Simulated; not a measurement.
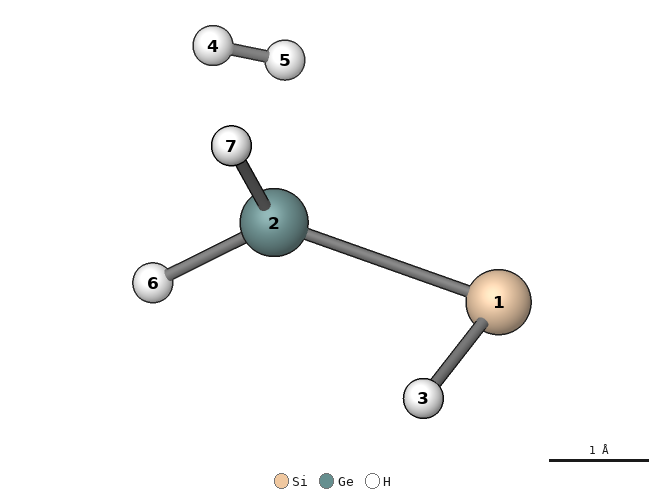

Atoms carry their numbers in the input. State: charge +1, singlet. The computed structure is the end point of a PBE-D4/def2-SVP optimisation. No frequency run is at hand to confirm it as a minimum.

Give these bond angles: Ge2–Si1–H3, Si1–Ge2–H6, Si1–Ge2–H7, H6–Ge2–H7.

| angle | degrees |
| --- | --- |
| Ge2–Si1–H3 | 70.8 |
| Si1–Ge2–H6 | 123.2 |
| Si1–Ge2–H7 | 122.3 |
| H6–Ge2–H7 | 111.0 |

The calculation behind this (7 atoms in its input) needed 32 s (wall time) on 2 threads of Arm Neoverse N1. The host was shared, so the time is rough. The program was a development build.
